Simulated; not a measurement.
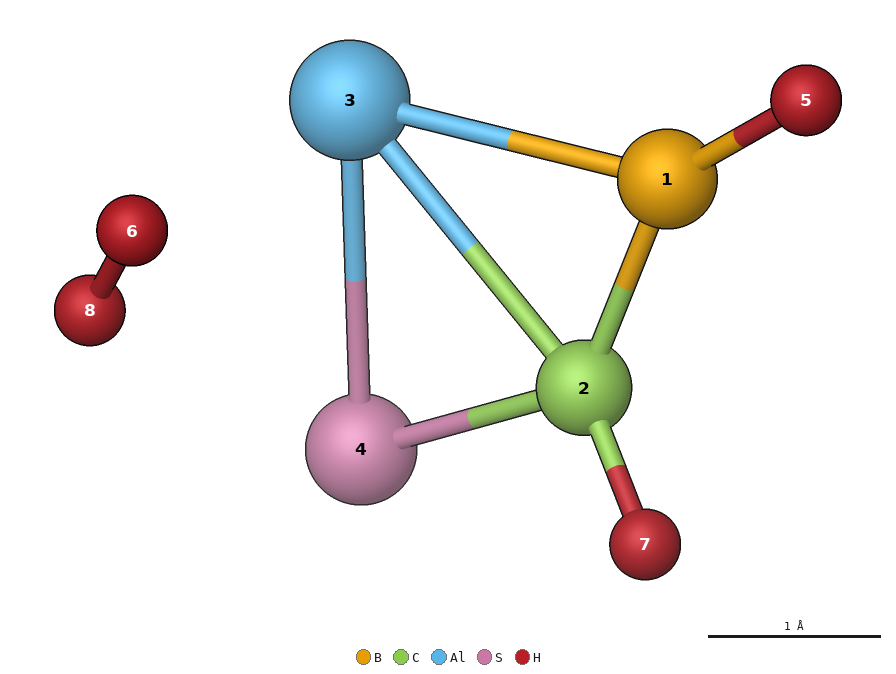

Numbered structure. The computed structure is the end point of a PBE-D4/def2-SVP optimisation. No frequency run is at hand to confirm it as a minimum.

Estimate the angles C2–B1–Al3, C2–B1–H5, Al3–B1–H5, B1–C2–Al3, B1–C2–S4, B1–C2–H7, Al3–C2–S4, Al3–C2–H7, S4–C2–H7, B1–Al3–C2, B1–Al3–S4, C2–Al3–S4, C2–S4–Al3.

```csv
angle,degrees
C2–B1–Al3,72.4
C2–B1–H5,145.4
Al3–B1–H5,141.3
B1–C2–Al3,67.8
B1–C2–S4,134.5
B1–C2–H7,111.3
Al3–C2–S4,67.7
Al3–C2–H7,152.8
S4–C2–H7,112.5
B1–Al3–C2,39.8
B1–Al3–S4,87.6
C2–Al3–S4,48.2
C2–S4–Al3,64.1
```

The run behind this (8 atoms in its input) took 35 s on 2 threads of Arm Neoverse V2. The host was shared with other jobs. The program was a development build.
